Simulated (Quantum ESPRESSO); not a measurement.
# Bands of BP along high-symmetry lines

A single layer of BP with a hexagonal cell, flat, a = 3.213 Å in the plane. The plot shows bands taken from a PBE calculation by Quantum ESPRESSO (a plane-wave cutoff of 925 eV). Dots are the computed points. Zero is the top of the valence band.

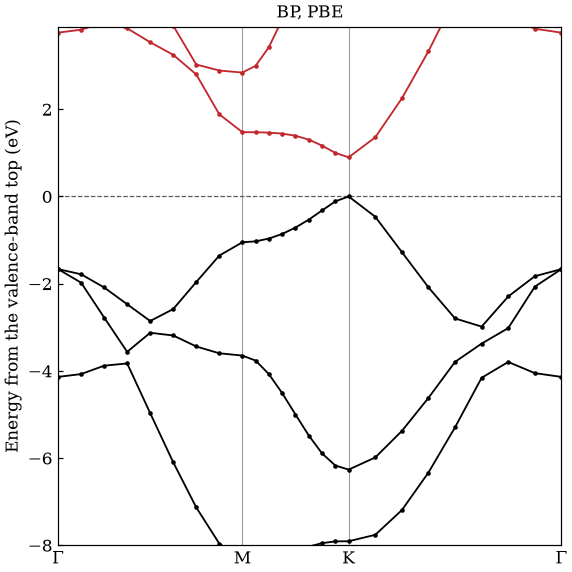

Both band edges lie at K on this path. The gap is 0.90 eV and direct on this path, to within 0.01 eV. PBE as a rule gives too small a gap, so the measured one is probably larger.

```
point  highest filled (eV)  lowest empty (eV)  difference (eV)
    Γ                −1.67               3.76             5.42
    M                −1.05               1.48             2.53
    K                 0.00               0.90             0.90
```

Wall times in the study that this comes from, which may hold more runs than are used here (Quantum ESPRESSO's pw.x, PBE, BP, 2 atoms, cutoff 68 Ry), all on 4 MPI ranks of Arm Neoverse V1, shared host:

| run | k-mesh | wall time |
| --- | --- | --- |
| SCF | 12×12×1 | 6.8 s |
| bands at fixed density | – | 4.4 s |

Each time is that of one step. Some steps read the files of earlier runs, which need not all be listed here.

[This study's Quantum ESPRESSO runs used version 7.5.]
